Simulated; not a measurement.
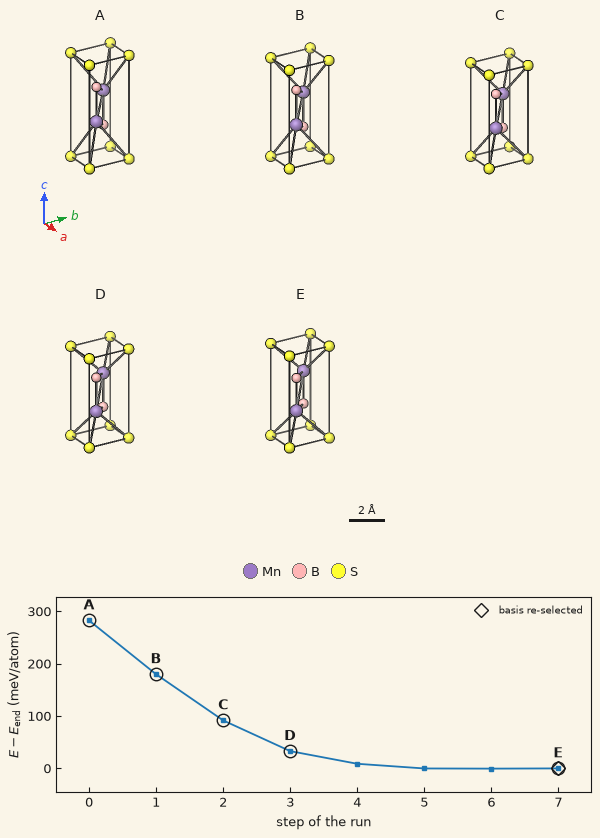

Frames of a relaxation of crystalline Mn$_{2}$B$_{2}$S (a generated structure, set up in P-3m1) (coarse preliminary run), marked on the history of the run. The picture is a ball-and-stick view of the cell of the calculation, seen slightly off an axis.

Level of theory: DFT PBE, scalar-relativistic, plane waves, PAW. (plane-wave cutoff 420 eV; k-point mesh 6 × 6 × 4; occupations gaussian; smearing width 0.1 eV; collinear spin; cell and atoms relaxed; force threshold 0.04 eV/Å; at most 70 steps)

**Describe the path.**

After 6 accepted moves (7 points after the start) the energy has fallen by 283 meV per atom. The largest force component goes from 2 to 0.02 eV/Å. The pressure goes from −8.94 to 0.07 GPa. At 1 point the geometry stayed and the basis and grid were re-selected for the new cell (energy shift of 0.4 meV per atom at most each time). The largest moves relative to the cell, 0.33 Å, are those of Mn atoms. By element the largest moves are Mn 0.33 Å, B 0.21 Å. S stays in place. The volume changes by −10.7 %, with a = b 3.403 → 3.415 Å (+0.4 %), c 6.081 → 5.392 Å (−11.3 %). Some distances before and after: Mn–S 3.049 → 2.629 Å, Mn–Mn 2.423 → 2.747 Å, B–Mn 2.035 → 1.925 Å, B–Mn 2.059 → 1.971 Å. Bond angles that change, for instance: Mn–B–Mn 72.6° → 89.7°, Mn–B–Mn 111.4° → 120.0°. The space group stays P-3m1 (No. 164). The program noted that the starting moments weren't kept. Cost: 58 s on 1 thread of AMD EPYC 7R43 64-Core Processor (Zen 3), with other jobs on the host, peak memory 0.45 GiB. Energy changes below include the shifts from bases selected anew. From step 0 to 1: Mn atoms move most (0.07 Å), volume −5.3 %, energy −103 meV per atom. From step 1 to 2: Mn atoms move most (0.10 Å), volume −8.0 %, energy −88.2 meV per atom. From step 2 to 3: Mn atoms move most (0.15 Å), volume −2.6 %, energy −58.7 meV per atom. From step 3 to 7: B atoms move most (0.14 Å), volume +5.2 %, energy −33.0 meV per atom.
